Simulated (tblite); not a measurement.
## C2H6GeS: molecular dynamics (part 1 of 2)

C2H6GeS, computed with GFN2-xTB, R-SCC (tblite 0.8.0).

The starting geometry was optimised with GFN2-xTB.

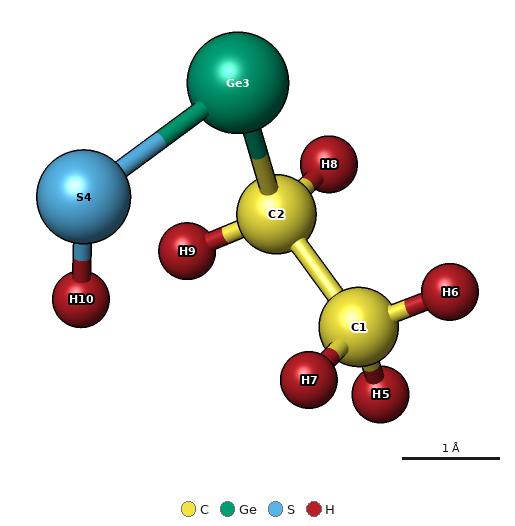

Figure 1. The input geometry (ball-and-stick view, seen at a tilt; atoms are numbered from 1 in the order of the input). Sticks mark near contacts. Bond lengths as drawn: C–C 1.53 Å, C–Ge 2.06 Å, C–H 1.09 to 1.10 Å, Ge–S 2.25 Å and H–S 1.33 Å.

## Input file (xtb_job.py)
```python
"""GFN2-xTB molecular dynamics with ASE"""
import json
import numpy as np
from ase.io import read
from tblite.ase import TBLite
from ase.units import kJ, mol as mol_
from ase.units import Debye
from ase import units
from ase.md.velocitydistribution import MaxwellBoltzmannDistribution, Stationary, ZeroRotation
from ase.md.nvtberendsen import NVTBerendsen

molecule = read("start.xyz")
start = molecule.get_positions()

molecule.calc = TBLite(method="GFN2-xTB", verbosity=0)
MaxwellBoltzmannDistribution(molecule, temperature_K=600, rng=np.random.default_rng(650))
Stationary(molecule)
ZeroRotation(molecule)
dyn = NVTBerendsen(molecule, timestep=0.5 * units.fs, temperature_K=600, taut=500 * units.fs, trajectory="md.traj", logfile="-", loginterval=10)
dyn.run(400)
print(f"Potential energy: {molecule.get_potential_energy() / (kJ / mol_):.6f} kJ/mol")
print(f"Dipole: {np.linalg.norm(molecule.get_dipole_moment()) / Debye:.4f} D")
for a, q in zip(molecule, molecule.get_charges()):
    print(f"{a.symbol}{a.index + 1} {q:+.4f}")
print("Final positions (angstrom):")
for a in molecule:
    print(f"{a.symbol:<2} {a.x:12.6f} {a.y:12.6f} {a.z:12.6f}")
json.dump(dict(energy=molecule.get_potential_energy(), forces=molecule.get_forces().tolist(), dipole=molecule.get_dipole_moment().tolist(), charges=molecule.get_charges().tolist(),
               symbols=molecule.get_chemical_symbols(), start=start.tolist(), final=molecule.positions.tolist()), open("results.json", "w"))
```

## File start.xyz
```
10

C     -0.952358     0.658446     0.085221
C     -0.252029    -0.637524     0.497203
Ge     1.691328    -0.304224     1.092848
S      2.583735    -0.050562    -0.952738
H     -1.986826     0.472450    -0.202715
H     -0.954678     1.370627     0.910742
H     -0.445247     1.125819    -0.759696
H     -0.796185    -1.082934     1.335751
H     -0.296853    -1.359166    -0.325322
H      1.492113    -0.244132    -1.678395
```

Hardware: 1 thread of Arm Neoverse V1, 24 GiB of memory available, shared host.

Launched with:
```bash
python xtb_job.py
```

## Log
```
Time[ps]      Etot[eV]     Epot[eV]     Ekin[eV]    T[K]
0.0000        -340.8058    -341.3605       0.5547   429.1
0.0050        -340.8021    -341.1925       0.3903   302.0
0.0100        -340.7973    -341.1557       0.3584   277.3
0.0150        -340.7933    -341.1700       0.3767   291.4
0.0200        -340.7889    -341.1175       0.3286   254.2
0.0250        -340.7849    -341.1423       0.3574   276.5
0.0300        -340.7811    -341.1502       0.3691   285.6
0.0350        -340.7777    -341.1805       0.4027   311.6
0.0400        -340.7733    -341.1034       0.3301   255.4
0.0450        -340.7684    -341.0751       0.3067   237.3
0.0500        -340.7634    -341.0617       0.2983   230.8
0.0550        -340.7587    -341.1062       0.3475   268.9
0.0600        -340.7541    -341.0330       0.2789   215.8
0.0650        -340.7494    -341.0727       0.3233   250.1
0.0700        -340.7459    -341.1319       0.3860   298.6
0.0750        -340.7414    -341.0490       0.3076   238.0
0.0800        -340.7373    -341.1335       0.3962   306.5
0.0850        -340.7329    -341.1064       0.3735   288.9
0.0900        -340.7287    -341.1038       0.3751   290.2
0.0950        -340.7247    -341.1089       0.3842   297.3
0.1000        -340.7213    -341.1436       0.4223   326.7
0.1050        -340.7178    -341.1246       0.4069   314.8
0.1100        -340.7146    -341.1649       0.4502   348.3
0.1150        -340.7111    -341.1095       0.3984   308.2
0.1200        -340.7071    -341.1107       0.4036   312.2
0.1250        -340.7027    -341.0613       0.3585   277.4
0.1300        -340.6981    -341.0383       0.3402   263.2
0.1350        -340.6951    -341.1465       0.4515   349.3
0.1400        -340.6910    -341.0435       0.3525   272.7
0.1450        -340.6877    -341.1400       0.4523   349.9
0.1500        -340.6846    -341.1146       0.4300   332.7
0.1550        -340.6806    -341.0730       0.3923   303.5
0.1600        -340.6761    -341.0452       0.3691   285.6
0.1650        -340.6732    -341.1783       0.5052   390.8
0.1700        -340.6697    -341.0655       0.3958   306.2
0.1750        -340.6657    -341.0742       0.4086   316.1
0.1800        -340.6634    -341.1821       0.5187   401.3
0.1850        -340.6600    -341.0833       0.4233   327.5
0.1900        -340.6572    -341.1619       0.5047   390.5
0.1950        -340.6539    -341.1025       0.4486   347.0
0.2000        -340.6504    -341.1225       0.4721   365.2
Potential energy: -32913.318514 kJ/mol
Dipole: 2.7097 D
C1 -0.0942
C2 -0.1479
Ge3 +0.2820
S4 -0.3606
H5 +0.0384
H6 +0.0331
H7 +0.0309
H8 +0.0289
H9 +0.0122
H10 +0.1771
Final positions (angstrom):
C     -1.038665    -0.227297    -0.073730
C     -0.163208     0.610774     0.887668
Ge     1.624621    -0.585071     0.950242
S      2.720231     0.388864    -0.756570
H     -1.974778     0.248564    -0.202862
H     -0.598642    -0.352594    -1.071731
H     -1.225625    -1.174800     0.419134
H     -0.028225     1.642768     0.618986
H     -0.474957     0.624856     1.965118
H      1.749757     1.233658    -1.170878
```

## Trajectory as extended XYZ (Å, eV, eV/Å), 20 of the 41 frames kept, from step=0 to step=400
```
10
Properties=species:S:1:pos:R:3:forces:R:3 step=0 time_fs=0.0 energy=-341.36050 temperature=429.1
C    -0.9524    0.6584    0.0852   -0.0012  -0.0027  -0.0012
C    -0.2520   -0.6375    0.4972   -0.0008   0.0008   0.0013
Ge    1.6913   -0.3042    1.0929    0.0007  -0.0009  -0.0043
S     2.5837   -0.0506   -0.9527   -0.0020   0.0003   0.0027
H    -1.9868    0.4724   -0.2027    0.0011  -0.0003  -0.0010
H    -0.9547    1.3706    0.9107    0.0011   0.0015   0.0005
H    -0.4452    1.1258   -0.7597   -0.0009  -0.0003   0.0018
H    -0.7962   -1.0829    1.3357    0.0014   0.0009  -0.0021
H    -0.2969   -1.3592   -0.3253   -0.0005   0.0010   0.0015
H     1.4921   -0.2441   -1.6784    0.0012  -0.0002   0.0008
10
Properties=species:S:1:pos:R:3:forces:R:3 step=20 time_fs=10.0 energy=-341.15571 temperature=277.3
C    -0.8956    0.6734    0.0043   -0.0139  -0.6272   0.7299
C    -0.2120   -0.6177    0.5337   -0.3269   0.5761   0.9853
Ge    1.6860   -0.3247    1.1025    0.8394   0.2304   0.2188
S     2.5572   -0.0109   -0.9642   -0.5955  -0.2677  -0.0550
H    -1.9221    0.3538   -0.0434   -0.6702   0.5725  -0.2826
H    -0.7928    1.4904    0.7505   -0.0419  -0.4886  -0.5176
H    -0.5777    1.0266   -0.9719    0.2325  -0.1414   0.0796
H    -0.7989   -0.9150    1.4482    0.4591   0.1124  -0.6938
H    -0.2406   -1.4580   -0.1395   -0.3774  -0.1929  -0.5241
H     1.4212   -0.4147   -1.5688    0.4948   0.2265   0.0595
10
Properties=species:S:1:pos:R:3:forces:R:3 step=40 time_fs=20.0 energy=-341.11745 temperature=254.2
C    -0.8731    0.6273   -0.0628    0.8043   2.0441   0.5569
C    -0.1887   -0.5769    0.5695   -2.2221  -0.1877   1.0865
Ge    1.6913   -0.3427    1.1145    1.0593   0.2764  -0.0330
S     2.5242    0.0253   -0.9716   -0.0741  -0.1618   0.2392
H    -1.9492    0.6720   -0.0681   -0.3997  -0.6489   0.1122
H    -0.5902    1.5772    0.5063   -0.0816  -0.9511  -0.6412
H    -0.5480    0.7682   -1.0932    0.1123   0.0143   0.0343
H    -0.7642   -0.8297    1.5314    0.6118   0.2644  -0.9316
H    -0.4029   -1.4010   -0.0856    0.1523  -0.7478  -0.3079
H     1.4641   -0.4986   -1.5664    0.0375   0.0981  -0.1153
10
Properties=species:S:1:pos:R:3:forces:R:3 step=60 time_fs=30.0 energy=-341.15022 temperature=285.6
C    -0.8363    0.6433   -0.1332    0.8358   0.0216  -0.0906
C    -0.2742   -0.5663    0.5990    0.3371  -0.2468   1.5039
Ge    1.7096   -0.3574    1.1255    0.1031   0.1414  -0.3895
S     2.4890    0.0571   -0.9720    0.5201   0.0940   0.4670
H    -1.9195    0.6326   -0.0698    0.0426   0.4862  -0.0037
H    -0.3409    1.5959    0.2029   -0.8850  -0.7449  -0.0608
H    -0.5247    0.4996   -1.1673   -0.2944   0.3267  -0.1883
H    -0.7483   -0.7382    1.6125    0.0224   0.2047  -0.9802
H    -0.4082   -1.4764    0.0190   -0.2238  -0.1328  -0.0158
H     1.5317   -0.4902   -1.6630   -0.4580  -0.1502  -0.2421
10
Properties=species:S:1:pos:R:3:forces:R:3 step=80 time_fs=40.0 energy=-341.10341 temperature=255.4
C    -0.7777    0.6256   -0.2313   -1.4780   0.3781   0.9475
C    -0.3320   -0.5729    0.6653    0.2886   0.5681  -0.4342
Ge    1.7299   -0.3705    1.1317   -0.6517   0.0016  -0.2756
S     2.4577    0.0857   -0.9658    0.0722  -0.1866   0.0508
H    -1.8702    0.8088   -0.0690    0.5186  -0.3554  -0.1171
H    -0.3578    1.6143    0.0621    0.3193  -0.8389  -0.2175
H    -0.6941    0.4674   -1.2958    0.4790  -0.0820  -0.0881
H    -0.9799   -0.5726    1.5565    0.4645  -0.0138  -0.0970
H    -0.5020   -1.5439    0.1650    0.0054   0.4207   0.0067
H     1.5148   -0.4297   -1.7525   -0.0180   0.1082   0.2245
10
Properties=species:S:1:pos:R:3:forces:R:3 step=110 time_fs=55.0 energy=-341.10625 temperature=268.9
C    -0.7649    0.5740   -0.3109    1.3974  -0.2207  -0.1398
C    -0.3559   -0.4996    0.6846    0.4147   0.3340   1.6192
Ge    1.7446   -0.3907    1.1342   -0.8024  -0.0901  -0.2738
S     2.4192    0.1213   -0.9505    0.4045  -0.0802   0.1075
H    -1.7756    0.8857   -0.2212   -0.7321   0.3104   0.1544
H    -0.0544    1.4075   -0.1577   -0.7205   0.1064  -0.2696
H    -0.6060    0.1827   -1.3224   -0.1585   0.2332   0.0944
H    -0.8649   -0.3549    1.6970    0.4771  -0.0429  -1.0942
H    -0.6344   -1.4818    0.3512   -0.1660  -0.5409  -0.1522
H     1.3483   -0.2265   -1.6315   -0.1142  -0.0091  -0.0459
10
Properties=species:S:1:pos:R:3:forces:R:3 step=130 time_fs=65.0 energy=-341.07268 temperature=250.1
C    -0.7303    0.5382   -0.3569   -0.3928   0.6016  -0.4024
C    -0.3164   -0.4518    0.7111    0.7913   1.1107   1.7662
Ge    1.7418   -0.4059    1.1314   -0.2357  -0.1241  -0.2092
S     2.4036    0.1409   -0.9380   -0.1552  -0.1565  -0.1667
H    -1.7564    0.8721   -0.2881   -0.5448  -0.1712   0.3542
H    -0.1745    1.5082   -0.4133    0.0534  -0.9713   0.2241
H    -0.6832    0.0203   -1.3105    0.1692   0.1842  -0.3049
H    -0.6892   -0.1583    1.7525   -0.0026  -0.2340  -1.1835
H    -0.6687   -1.4486    0.5182   -0.2572  -0.3321  -0.1361
H     1.2014   -0.0529   -1.5028    0.5745   0.0928   0.0583
10
Properties=species:S:1:pos:R:3:forces:R:3 step=150 time_fs=75.0 energy=-341.04896 temperature=238.0
C    -0.7563    0.4980   -0.4290    0.9091   0.2857   1.1211
C    -0.2241   -0.3764    0.7821   -1.8413   0.9245  -1.0049
Ge    1.7363   -0.4232    1.1261    0.6063  -0.1434   0.2526
S     2.3956    0.1581   -0.9247    0.1585  -0.0519  -0.1309
H    -1.7917    0.6934   -0.1801   -0.0692   0.4601  -0.3464
H    -0.1280    1.4238   -0.5032   -0.9746  -0.4465   0.2110
H    -0.7127    0.0275   -1.3989   -0.0597  -0.4351  -0.1016
H    -0.7612    0.0746    1.6500    0.6175  -0.3332  -0.1256
H    -0.7108   -1.3467    0.6440    0.3275  -0.2312   0.1965
H     1.1942    0.1455   -1.4846    0.3258  -0.0290  -0.0717
10
Properties=species:S:1:pos:R:3:forces:R:3 step=170 time_fs=85.0 energy=-341.10640 temperature=288.9
C    -0.7800    0.4331   -0.4425   -1.3457   1.6821   0.6162
C    -0.2282   -0.2560    0.7762   -0.0807  -1.1038   0.4168
Ge    1.7377   -0.4423    1.1228    0.5657   0.0940  -0.1560
S     2.3984    0.1743   -0.9128    0.9802  -0.0654   0.0653
H    -1.8531    0.7128   -0.3032    0.3816  -0.5615   0.0371
H    -0.3346    1.4560   -0.5219    0.1482  -0.9030  -0.3686
H    -0.7486   -0.1467   -1.3446    0.3742  -0.0884  -0.3445
H    -0.5951    0.2104    1.6842   -0.3290   0.2366   0.2136
H    -0.5329   -1.3330    0.8839   -0.2531   0.6642  -0.3423
H     1.2946    0.3179   -1.5862   -0.4415   0.0452  -0.1374
10
Properties=species:S:1:pos:R:3:forces:R:3 step=190 time_fs=95.0 energy=-341.10889 temperature=297.3
C    -0.8622    0.4096   -0.4445    0.1225  -0.3769  -0.9086
C    -0.2522   -0.1616    0.8098   -0.0140  -1.4835  -0.1548
Ge    1.7462   -0.4604    1.1179   -0.0644   0.1684  -0.3681
S     2.4188    0.1901   -0.9051    0.7286  -0.0485  -0.0972
H    -1.9744    0.4780   -0.4072    0.9418   0.2438   0.0293
H    -0.3632    1.3259   -0.7808   -0.6050   0.2983   0.5389
H    -0.5907   -0.2834   -1.2448   -0.4553  -0.2337  -0.1999
H    -0.5450    0.3866    1.6662   -0.5741   0.5999   1.0249
H    -0.6494   -1.2148    0.9432    0.1152   0.8397   0.0529
H     1.3569    0.4813   -1.6288   -0.1952  -0.0075   0.0826
```

The tblite run behind this (10 atoms in its input) took 2.2 s (wall time) on one thread of Arm Neoverse V1. The machine was shared with other jobs, which can slow a run.
